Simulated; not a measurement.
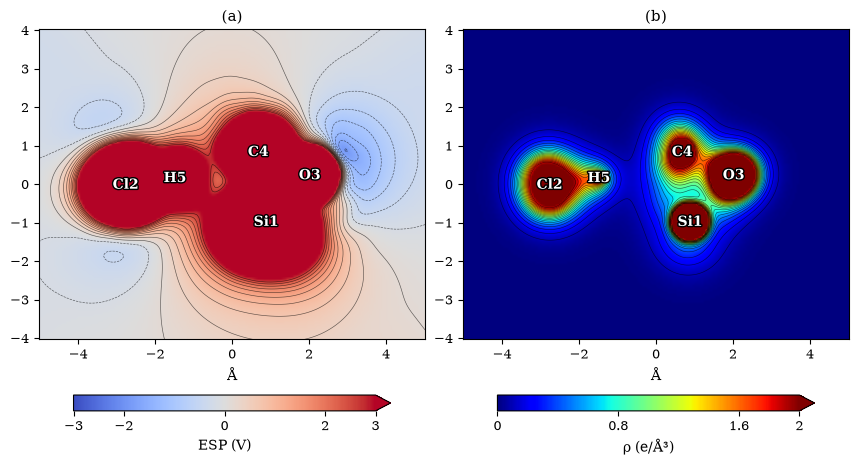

*CH4OSi···HCl. (a) electrostatic potential; (b) total electron density on the plane of atoms O3, Si1 and C4.*

The product side of a reaction path; geometry: PBE0-D4/def2-TZVP.

The calculation used an electronic-structure code, RKS PBE0-D4/def2-TZVPP.

```yaml
atoms:
  - { symbol: Si, position_ang: [-1.1394, -0.0722, -0.1274] }
  - { symbol: Cl, position_ang: [1.8597, -2.1175, 0.9109] }
  - { symbol: O, position_ang: [-0.8993, 1.5011, -0.5907] }
  - { symbol: C, position_ang: [0.3928, 0.9062, -0.2334] }
  - { symbol: H, position_ang: [1.1999, -1.0824, 0.4989] }
  - { symbol: H, position_ang: [-1.8182, -0.2956, 1.1645] }
  - { symbol: H, position_ang: [-1.5088, -1.0345, -1.1843] }
  - { symbol: H, position_ang: [1.0702, 0.8260, -1.0818] }
  - { symbol: H, position_ang: [0.8430, 1.3688, 0.6432] }
```

What do the fields say about this system?

Answer.
- The plane passes through Si, Cl, O, C and H nuclei.
- C4···H5 (2.27 Å): the density falls to about 0.13 e/Å³ on the way.
- C–O (1.47 Å): ρ is about 1.8 e/Å³ halfway, with its minimum of 1.6 e/Å³ about 0.6 Å from C.
- Si–O (1.66 Å): the density is about 1.1 e/Å³ at the midpoint.
- C–Si (1.82 Å): ρ at the midpoint is about 0.9 e/Å³.
- Cl–H (1.29 Å): ρ at the midpoint is about 1.9 e/Å³.
- Outside the dense part of the complex the potential is most negative (−1.9 V) near O3.

Cost: the PBE0-D4/def2-TZVPP run behind this (9 atoms in its input) took 2 s of wall time on 4 threads of Arm Neoverse V2. The command was `dft run in.yaml --threads 4 --pin off --events-out ev --progress --plain --max-ram 9574MiB`. The host was shared, and the program was a development build.
